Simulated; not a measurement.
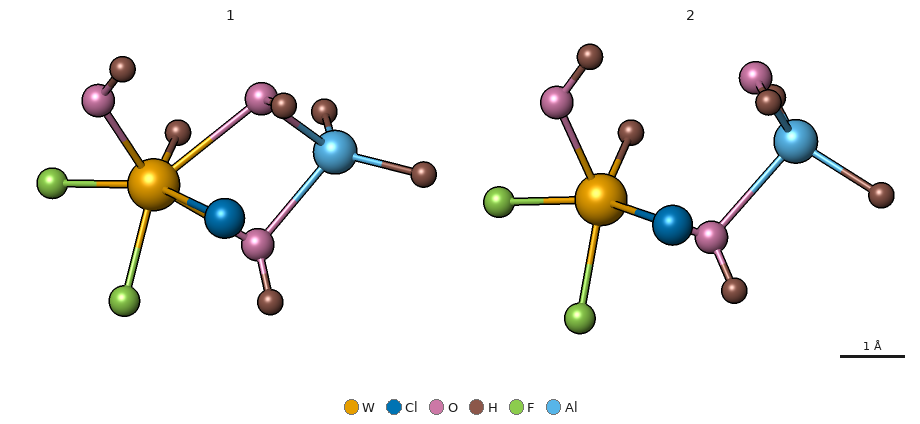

Two geometries of WAlH₆O₃ClF₂, drawn at one scale. One is the start of a relaxation, the other its converged end. A ball-and-stick model, seen at a tilt.

Theory: RKS PBE/def2-SVP. Settings: no spin polarisation; force threshold 0.03 eV/Å; at most 50 steps.

Question: Which geometry has the lower energy?

Answer: Structure 1 is the relaxed one. The run was meant to prepare an end point of a later path (reaction) calculation, from a guessed geometry; whether the relaxed structure still is that end point isn't judged here. Over 12 accepted moves (13 points after the start) the energy falls by 75.3 kJ/mol. The largest force component goes from 0.82 to 0.021 eV/Å. The line search rejected the trial step at point 8 of the run, counted from 0. The atom that moves furthest after the best rigid fit is an O atom (0.67 Å). Largest moves by element: O 0.67 Å, H 0.57 Å, F 0.36 Å, W 0.31 Å, Cl 0.23 Å, Al 0.21 Å. Among the contacts that change: O–W 3.116 → 2.172 Å, H–W 3.298 → 2.613 Å, Al–O 2.015 → 1.907 Å, O–W 2.006 → 2.094 Å. New bonds form, among them: O–W (3.12 → 2.17 Å). Bond angles that change, for instance: O–W–O 137.8° → 155.8°, H–W–O 85.3° → 102.6°, O–W–F 137.6° → 122.4°. Among other motions, torsion angles change about O–W by about 20°, Al–O by about 20°.

Run time: the PBE/def2-SVP relaxation behind this (14 atoms in its input) took 53 s (wall time) on 4 threads of Arm Neoverse V2, with a peak memory of 0.28 GiB. The command was `dft run input.yaml --threads 4 --pin off --max-ram 5120MiB --backend cpu --events-out ev --progress --plain --runs-dir out`. The host was shared, so the time is rough. The program was a development build.
